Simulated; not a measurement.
Below: the electronic bands of armchair GaN nanoribbon (N = 7, H edges).

Level of theory: DFT PBE, plane waves, PAW; relaxation at a fixed period. Settings: stretch 1.02, cutoff 420 eV, 1×1×11 k-mesh, Fermi-Dirac occupations, smearing width 0.05 eV, PAW set soft 2. Values taken over the cell's volume include its vacuum. The program's warnings: stress SCF threshold loose.

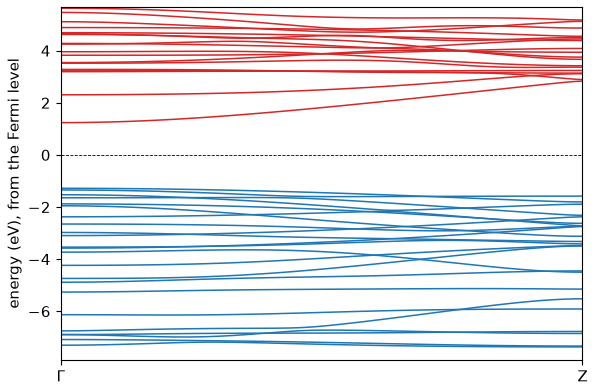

Electronic bands along the path; lines of filled and empty bands in two colours.

Describe the result.

The 130 valence electrons fill 65 bands exactly, which allows a gap. The path shows a direct gap of 2.52 eV (valence top at Γ, conduction bottom at Γ).

The electronic bands at the labelled points (eV, zero at the Fermi level; v1 is the highest filled band, c1 the lowest empty one):

```tsv
point	v4	v3	v2	v1	c1	c2	c3	c4
Γ	-1.65	-1.53	-1.35	-1.28	1.24	2.31	3.19	3.23
Z	-2.32	-1.89	-1.80	-1.58	2.83	2.89	3.11	3.14
```

The run (relaxation of atoms and bands, PBE, Ga7H4N7, 18 atoms, k-mesh 1×1×11, cutoff 420 eV) took 1.8 min on 4 threads of Arm Neoverse V2, shared host.

[Logs are printed without paths, hosts, clocks, repeated set-up lines and the standing remarks that a program may print on its own settings, such as how far it seeks lower states.]

[Hosts, paths, dates, database ids (printed as entryN), source tags and the programs' standing remarks are cut or masked in the printed files.]
